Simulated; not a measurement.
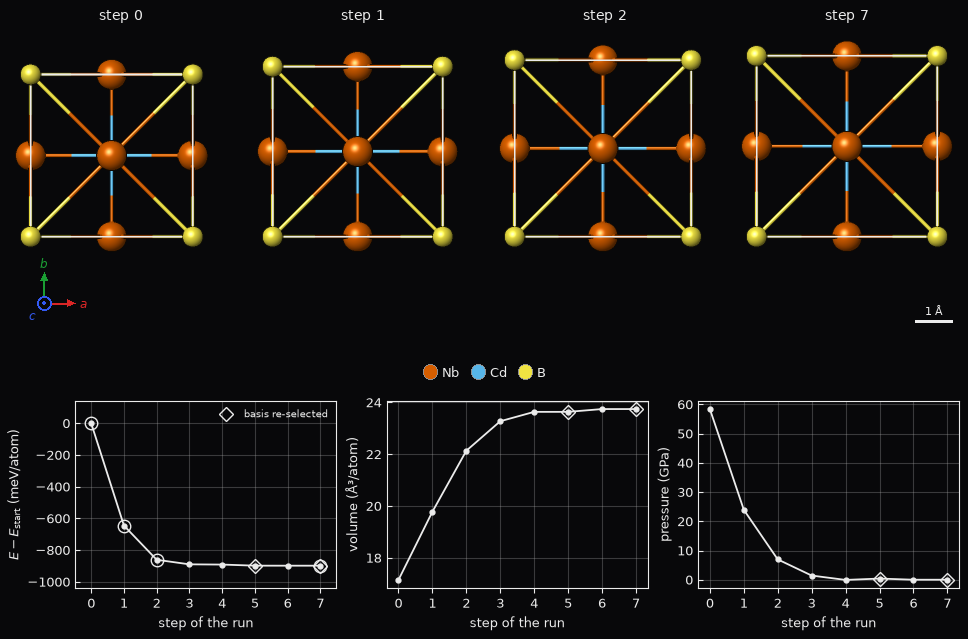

Frames of a relaxation of a crystal of Nb₃CdB (a generated structure, set up in Pm-3m) (coarse preliminary run), marked on the history of the run. A ball-and-stick model of the cell of the calculation, seen along the c axis.

Theory: DFT PBE, scalar-relativistic, plane waves, PAW. Set-up: plane-wave cutoff 420 eV; k-point mesh 4 × 4 × 4; occupations gaussian; smearing width 0.1 eV; no spin polarisation; cell and atoms relaxed; force threshold 0.04 eV/Å; at most 70 steps.

What happens along the run?

No atom moves by more than 0.005 Å relative to the cell. The volume changes by +38.5 %, with a = b = c 4.410 → 4.915 Å (+11.5 %). Among the contacts that change: B–Nb 3.118 → 3.475 Å, Nb–Nb 3.118 → 3.475 Å, Cd–Nb 2.205 → 2.457 Å. The space group stays Pm-3m (No. 221). The energy falls by 898 meV per atom in 5 accepted moves (7 points after the start). All forces vanish by symmetry, so only the cell relaxes. The pressure goes from 58.42 to 0.03 GPa. At 2 points the geometry stayed and the basis and grid were re-selected for the new cell (energy shift of 6.9 meV per atom at most each time). The run took 20 s on 1 thread of Arm Neoverse V1 (shared host), peak memory 0.39 GiB. Energy changes below include the shifts from bases selected anew. From step 0 to 1: volume +15.3 %, energy −645 meV per atom. From step 1 to 2: volume +11.9 %, energy −215 meV per atom. From step 2 to 7: volume +7.3 %, energy −37.3 meV per atom.
